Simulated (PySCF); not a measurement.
# Geometry relaxation, with input and output: CH$_{7}$B

CH$_{7}$B, computed with RKS PBE0-D4/def2-TZVP, density fitting (PySCF 2.14.0).

The geometry is a transition state displaced along its imaginary mode. The reaction was set up to form B1–C6 and H2–H5 and to break B1–H2 and H5–C6 (atoms counted from 1 in the order of the input); sticks are drawn by distance alone.

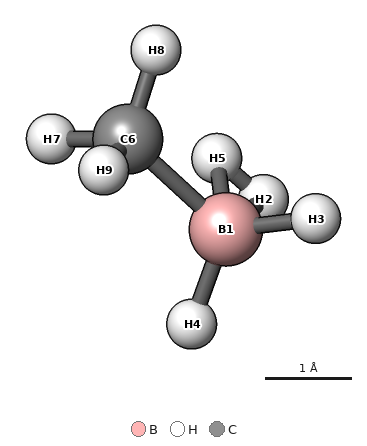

Figure 1. The starting structure (ball-and-stick view, seen at a tilt; atoms are numbered from 1 in the order of the input). Bond lengths as drawn: B–C 1.62 Å, B–H 1.21 to 1.35 Å, C–H 1.08 to 1.10 Å and H–H 0.76 Å.

**Key numbers**

- outcome: converged
- total energy: −1824.2519 eV
- largest force (length of the vector) at the end: 0.003 eV/Å
- hardware: 4 threads of AMD EPYC, 163 GiB of memory available, shared host
- wall time: 25 s (CPU time 86 s)
- peak memory: 1 GiB

**Input file**
```python
import json, numpy as np
from pyscf import gto, scf, dft, mp, cc
EV, BOHR = 27.211386245988, 0.529177210903
mol = gto.M(atom="""
B -0.404580 -0.230465 -0.594395
H -0.418319 1.006961 -1.141111
H 0.168315 -0.802245 -1.499576
H -1.604103 -0.364149 -0.463189
H -0.031121 1.019078 -0.482868
C 0.428366 -0.134536 0.789336
H -0.006470 0.517488 1.561610
H 1.488090 0.143972 0.687179
H 0.379822 -1.156104 1.143013
""", basis="def2-tzvp", charge=0, spin=0, max_memory=7225, verbose=0)
def mean_field(mol, dm=None):
    mf = dft.RKS(mol, xc="pbe0").density_fit()
    mf.conv_tol = 1e-9; mf.grids.level = 4
    mf.kernel(dm0=dm)
    if not mf.converged: mf = mf.newton().run(mf.mo_coeff, mf.mo_occ)
    assert mf.converged
    return mf
def d4(mol):
    from pyscf.dispersion.dftd4 import DFTD4Dispersion
    real = gto.M(atom=[(mol.atom_pure_symbol(i), mol.atom_coord(i)) for i in range(9)], unit='B', charge=mol.charge, spin=None, basis='def2-svp', verbose=0)
    r = DFTD4Dispersion(real, xc="pbe0", atm=True).get_dispersion(grad=True); return r["energy"], r["gradient"]
def energy_and_gradient(mol, dm=None):
    mf = mean_field(mol, dm); e, g = d4(mol)
    return mf, (mf.e_tot + e) * EV, (mf.nuc_grad_method().kernel()[:9] + g) * EV / BOHR
out = {}
# rational-function steps on a BFGS-updated Hessian; the first Hessian (eV/A^2) comes from GFN2-xTB
H = np.load("h0.npy"); x = mol.atom_coords(unit="A").ravel(); dm = old = None; trust = 0.2; steps = []
for it in range(90):
    mol.set_geom_(x.reshape(-1, 3), unit="A"); mf, e, g = energy_and_gradient(mol, dm); g = g.ravel(); dm = mf.make_rdm1()
    print(f"relax step {it + 1}: E = {e:.6f} eV, largest force component {abs(g).max():.4f} eV/A", flush=True); steps.append([e, x.reshape(-1, 3).tolist(), (-g).reshape(-1, 3).tolist()])
    if abs(g).max() < 0.008: out['converged'] = True; break
    if old is not None:
        s, z = x - old[0], g - old[1]
        if s @ z > 1e-8: H = H + np.outer(z, z) / (s @ z) - np.outer(H @ s, H @ s) / (s @ H @ s)
        trust = max(0.03, trust / 2) if e > old[2] + 1e-4 else min(0.35, trust * 1.3)
    w, V = np.linalg.eigh(H); w = np.maximum(abs(w), 0.08); f = V.T @ g; M = np.diag(np.append(w, 0.0)); M[-1, :-1] = M[:-1, -1] = f
    dx = V @ (-f / (w - np.linalg.eigvalsh(M)[0])); big = np.linalg.norm(dx.reshape(-1, 3), axis=1).max(); dx *= min(1, trust / big)
    old = (x, g, e); x = x + dx
out.update(energy=e, forces=steps[-1][2], positions=steps[-1][1], steps=steps)
out['s2'] = mf.spin_square()[0]; out['nelec'] = mol.nelec
print(f"Total energy {out['energy']:.6f} eV, <S^2> {out['s2']:.4f}")
json.dump(out, open("out.json", "w"), default=float)
```

Run as:
```bash
OMP_NUM_THREADS=4 python run.py
```

**What the program printed**
```
relax step 1: E = -1824.000468 eV, largest force component 1.9434 eV/A
relax step 2: E = -1824.228657 eV, largest force component 0.2994 eV/A
relax step 3: E = -1824.206957 eV, largest force component 0.7784 eV/A
relax step 4: E = -1824.250462 eV, largest force component 0.0790 eV/A
relax step 5: E = -1824.251483 eV, largest force component 0.0422 eV/A
relax step 6: E = -1824.251846 eV, largest force component 0.0135 eV/A
relax step 7: E = -1824.251868 eV, largest force component 0.0023 eV/A
```

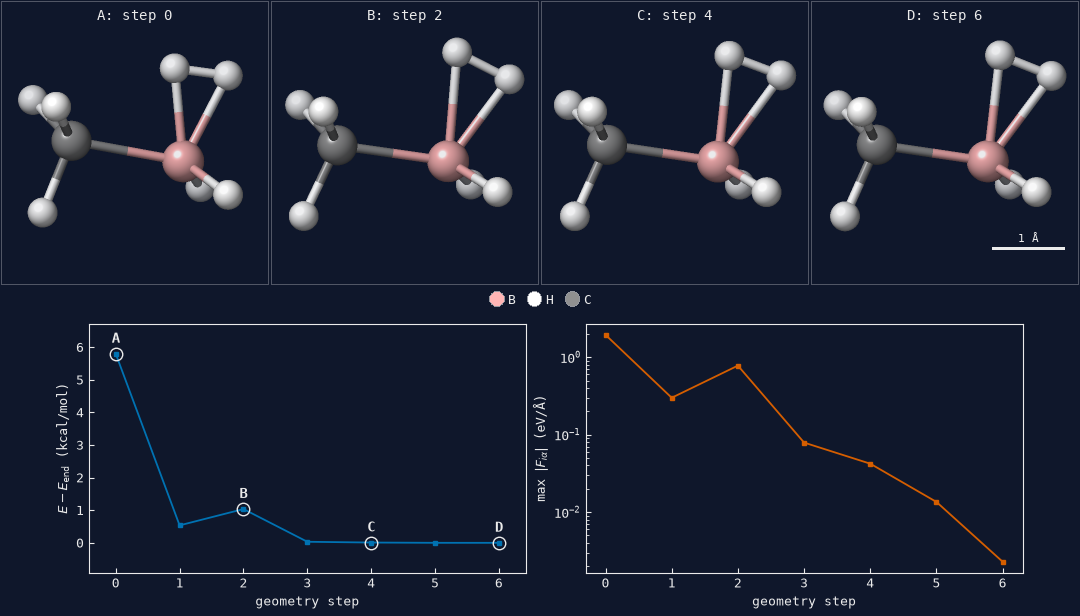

Figure 2. Frames of the relaxation (ball-and-stick view, seen at a tilt) above the curves, on which the letters mark them (the first geometry is step 0 here and step 1 in the log).

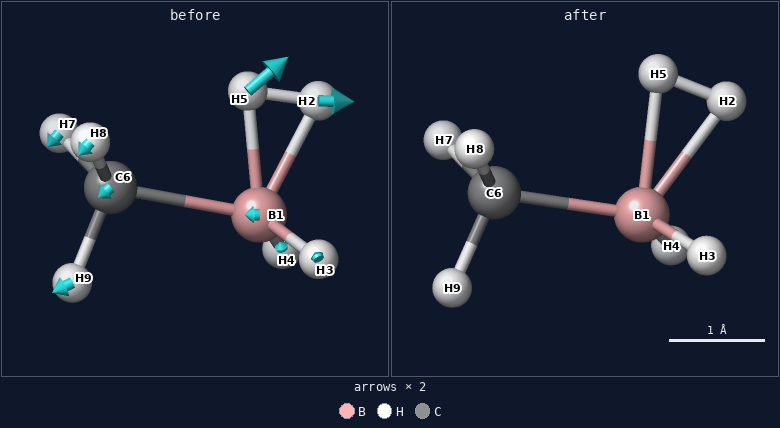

Figure 3. Before (left) and after (right) the relaxation, at one scale (ball-and-stick view, seen at a tilt). The teal arrows give the displacements, magnified 2 times. Over 6 geometry steps the energy falls by 5.80 kcal/mol. Largest force component: 1.9 eV/Å at the start, 0.0023 eV/Å at the end. The atom that moves furthest after the best rigid fit is H5 (0.28 Å). Largest moves by element: H 0.28 Å, C 0.09 Å, B 0.08 Å. Distances before and after: B1–H5 1.309 → 1.493 Å, B1–H2 1.353 → 1.494 Å, H2–H5 0.764 → 0.790 Å, B1–C6 1.618 → 1.598 Å. Among the angles that change: H5–B1–C6 74.0° → 87.9°, H2–B1–C6 107.3° → 118.5°, H2–B1–H3 97.7° → 89.9°. (Atoms are counted from 1 in the order of the input.)

```
Total energy -1824.251868 eV, <S^2> 0.0000
```

**Trajectory as extended XYZ (Å, eV, eV/Å), 7 frames, from step=1 to step=7**
```
9
Properties=species:S:1:pos:R:3:forces:R:3 step=1 energy=-1824.00047
B    -0.4046   -0.2305   -0.5944   -0.0146  -0.5245   0.1889
H    -0.4183    1.0070   -1.1411   -1.0442   0.3651  -1.9434
H     0.1683   -0.8022   -1.4996   -0.1969   0.2664   0.2103
H    -1.6041   -0.3641   -0.4632    0.3481   0.1297  -0.1101
H    -0.0311    1.0191   -0.4829    0.7280   0.6458   0.9731
C     0.4284   -0.1345    0.7893    0.2040  -0.2124   0.4261
H    -0.0065    0.5175    1.5616   -0.0142  -0.2264  -0.1630
H     1.4881    0.1440    0.6872   -0.2163  -0.1781  -0.0470
H     0.3798   -1.1561    1.1430    0.2062  -0.2656   0.4650
9
Properties=species:S:1:pos:R:3:forces:R:3 step=2 energy=-1824.22866
B    -0.3787   -0.2474   -0.5428   -0.0683   0.0170  -0.1224
H    -0.4778    1.0431   -1.2589   -0.1215  -0.1164  -0.1590
H     0.1590   -0.7696   -1.4800    0.0003  -0.0198  -0.0334
H    -1.5728   -0.3412   -0.4673   -0.0336  -0.0106  -0.0123
H    -0.0649    1.1370   -0.5914    0.0773   0.2994   0.0055
C     0.4380   -0.1856    0.8274    0.0644  -0.0400   0.1287
H    -0.0091    0.4688    1.5792    0.0064  -0.0432   0.0640
H     1.4863    0.0960    0.7044    0.0359  -0.0497   0.0472
H     0.4198   -1.2010    1.2292    0.0390  -0.0367   0.0818
9
Properties=species:S:1:pos:R:3:forces:R:3 step=3 energy=-1824.20696
B    -0.3702   -0.2392   -0.5313    0.0335   0.0207   0.0476
H    -0.5113    0.9715   -1.2868    0.4542   0.6290   0.5109
H     0.1541   -0.7636   -1.4820    0.0157   0.0436   0.0445
H    -1.5706   -0.3360   -0.4732    0.0454   0.0365   0.0271
H    -0.0639    1.2524   -0.6394   -0.6279  -0.6995  -0.7784
C     0.4426   -0.1998    0.8414    0.0363  -0.0457   0.0819
H    -0.0049    0.4504    1.5959    0.0174  -0.0022   0.0604
H     1.4916    0.0784    0.7204    0.0422  -0.0081   0.0458
H     0.4325   -1.2138    1.2549   -0.0167   0.0258  -0.0397
9
Properties=species:S:1:pos:R:3:forces:R:3 step=4 energy=-1824.25046
B    -0.3693   -0.2239   -0.5361   -0.0413  -0.0705  -0.0421
H    -0.4861    1.0686   -1.2853   -0.0269  -0.0471  -0.0263
H     0.1543   -0.7291   -1.4973   -0.0046   0.0229   0.0678
H    -1.5713   -0.3009   -0.4880    0.0662   0.0056   0.0263
H    -0.0684    1.2282   -0.6373    0.0421   0.0586   0.0480
C     0.4391   -0.2264    0.8468   -0.0122   0.0790  -0.0535
H    -0.0001    0.4037    1.6241   -0.0003  -0.0031   0.0049
H     1.4962    0.0325    0.7486    0.0038  -0.0038   0.0030
H     0.4056   -1.2523    1.2246   -0.0267  -0.0417  -0.0279
9
Properties=species:S:1:pos:R:3:forces:R:3 step=5 energy=-1824.25148
B    -0.3696   -0.2326   -0.5334    0.0233   0.0305   0.0283
H    -0.4963    1.0517   -1.2959    0.0116  -0.0234   0.0294
H     0.1602   -0.7459   -1.4805    0.0142  -0.0162  -0.0373
H    -1.5655   -0.3179   -0.4716   -0.0422  -0.0021  -0.0039
H    -0.0763    1.2224   -0.6483   -0.0146   0.0159  -0.0316
C     0.4413   -0.2109    0.8442    0.0088   0.0064   0.0120
H     0.0005    0.4211    1.6189   -0.0029  -0.0050   0.0065
H     1.4976    0.0498    0.7436    0.0047  -0.0069   0.0020
H     0.4086   -1.2375    1.2239   -0.0030   0.0007  -0.0053
9
Properties=species:S:1:pos:R:3:forces:R:3 step=6 energy=-1824.25185
B    -0.3683   -0.2243   -0.5346    0.0076   0.0100   0.0095
H    -0.4907    1.0596   -1.2899    0.0062  -0.0005   0.0104
H     0.1603   -0.7330   -1.4872    0.0003  -0.0012  -0.0014
H    -1.5666   -0.3046   -0.4775   -0.0014  -0.0008  -0.0002
H    -0.0708    1.2343   -0.6440   -0.0092  -0.0045  -0.0135
C     0.4396   -0.2202    0.8453    0.0004   0.0039  -0.0004
H     0.0004    0.4053    1.6263   -0.0010  -0.0039  -0.0014
H     1.4981    0.0338    0.7506   -0.0017  -0.0036  -0.0008
H     0.3988   -1.2510    1.2128   -0.0011   0.0006  -0.0021
9
Properties=species:S:1:pos:R:3:forces:R:3 step=7 energy=-1824.25187
B    -0.3676   -0.2219   -0.5344    0.0008   0.0013   0.0006
H    -0.4895    1.0619   -1.2889    0.0008  -0.0001   0.0010
H     0.1605   -0.7300   -1.4879   -0.0003   0.0007   0.0012
H    -1.5662   -0.3016   -0.4783    0.0012   0.0002   0.0002
H    -0.0698    1.2369   -0.6434   -0.0016  -0.0023  -0.0014
C     0.4392   -0.2223    0.8455    0.0002   0.0002   0.0001
H     0.0004    0.4012    1.6282   -0.0002  -0.0007  -0.0002
H     1.4983    0.0296    0.7523   -0.0004  -0.0007  -0.0001
H     0.3961   -1.2542    1.2096   -0.0004   0.0014  -0.0013
```
